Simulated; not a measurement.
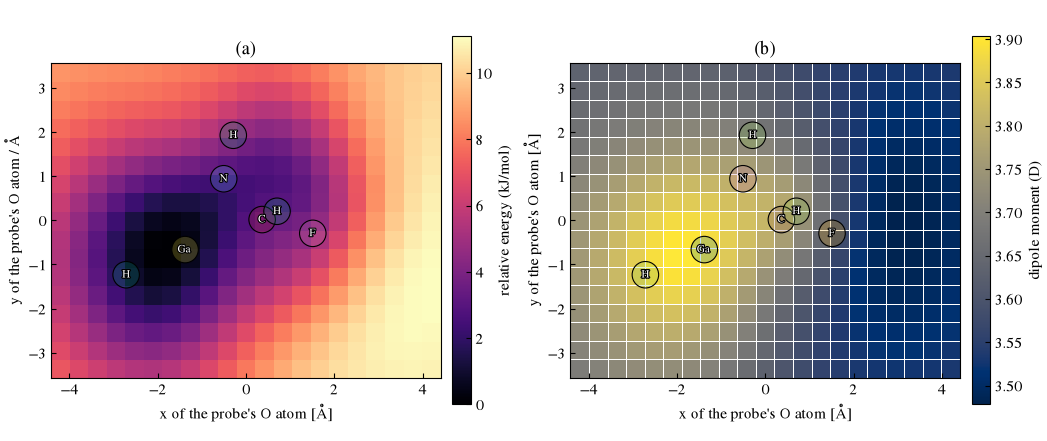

CH₃FGaN (SMILES F[CH]1[NH][GaH]1) with the probe H2O. 
- The probe is moved over a plane parallel to the molecule's main plane, 3.81 Å above it.
- The first coordinate is: x of the probe's O atom; the second: y of the probe's O atom.
- Nothing is relaxed (molecule and probe rigid, the probe upright with O nearest the plane).
- The scan uses a 21 × 17 grid.
- All energies are given in kJ/mol relative to the lowest grid point.
- Level of theory: RKS PBE0-D4/def2-SVPD.

Panel (a) is the energy; panel (b) is the computed dipole moment, in D.

In the figure: one coloured cell a grid point, labelled circles for the molecule's atoms, projected on the plane.

> How does the dipole moment vary over the map, and what is it at the lowest grid point?

Leaving out the highest fifth of the energies, it runs from 3.48 D at x of the probe's O atom = 2.94 Å, y of the probe's O atom = 0.00 Å to 3.90 D at x of the probe's O atom = −2.10 Å, y of the probe's O atom = −0.84 Å. At the lowest grid point, x of the probe's O atom = −1.68 Å, y of the probe's O atom = −0.42 Å, it is 3.90 D.

A run of the calculation behind this (10 atoms in its input) needed 26 min on one thread of AMD EPYC 9R45 (Zen 5). Launch command: `dft run input.yaml --threads 1 --pin off --max-ram 2560MiB --backend cpu --events-out ev --progress --plain --runs-dir out`. The host was shared, so the time is rough. The program was a development build.
